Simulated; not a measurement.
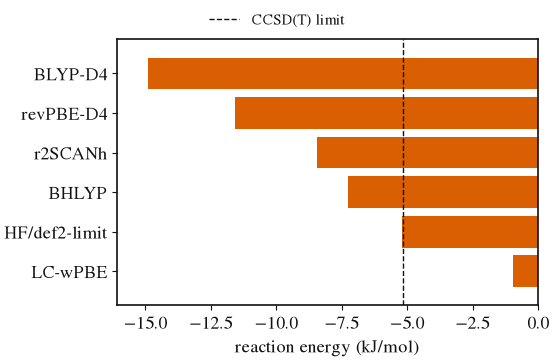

Electronic reaction energy of CH₇PSi (C[SiH2]P) + CH₅NS (NCS) → CH₆NPS (NCSP) + CH₆Si (C[SiH3]) (SMILES in brackets) at several levels (functionals in def2-TZVPP unless a basis is named), isolated molecules at PBE0-D4 triple-zeta geometries, minima by their frequencies, no zero-point or thermal terms. The line is frozen-core CCSD(T) at the basis limit (MP2 extrapolated from triple and quadruple zeta, plus CCSD(T) less MP2 in a smaller set). No dispersion term is added to r2SCANh, BHLYP and LC-wPBE.

**What do zero-point energy and temperature add?**

Zero-point change 2.0 kJ/mol; at 298.15 K and 1 bar the CCSD(T) limit plus thermal terms gives an enthalpy of reaction of −4.1 and a free energy of 1.5 kJ/mol (harmonic PBE0-D4 modes, ideal gas).

**Give the values.**

| level | kJ/mol | less CCSD(T) limit |
| --- | --- | --- |
| BLYP-D4 | −14.9 | −9.8 |
| revPBE-D4 | −11.6 | −6.4 |
| r2SCANh | −8.4 | −3.3 |
| BHLYP | −7.2 | −2.1 |
| HF/def2-limit | −5.2 | 0.0 |
| LC-wPBE | −1.0 | 4.2 |
| CCSD(T) limit | −5.1 | 0.0 |

Caveats: one conformer of each flexible molecule.
